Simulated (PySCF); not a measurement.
```yaml
atoms:
  - { symbol: B, position_ang: [0.0000, 0.0000, -1.8087] }
  - { symbol: Te, position_ang: [0.0000, 0.0000, 0.1533] }
```

Core potentials replace the inner electrons of Te.

These are results of PBE0/def2-SVPD, non-relativistic Hamiltonian with scalar-relativistic core potentials where named, at a bond length of 1.962 Å in PySCF, not measurements.

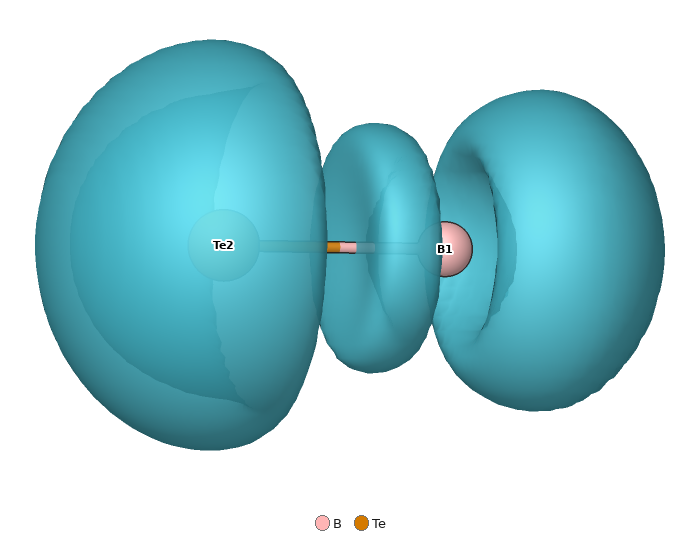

BTe (doublet). Isosurface of the electron localisation function at 0.75 (cyan), seen from one side. Core shells and regions of very low density are left out.

Identify the bonds, lone pairs and shells in this picture.

Answer. The surface consists of one region between bonded B–Te atoms (shared pairs), one ring or bowl of non-bonding electrons around Te and one lobe on B, pointing away from the bonds (non-bonding electrons).

Values along some short contacts:
B–Te (1.96 Å): the ELF peaks at about 0.80 between the atoms, as expected for localised, covalent bonding.
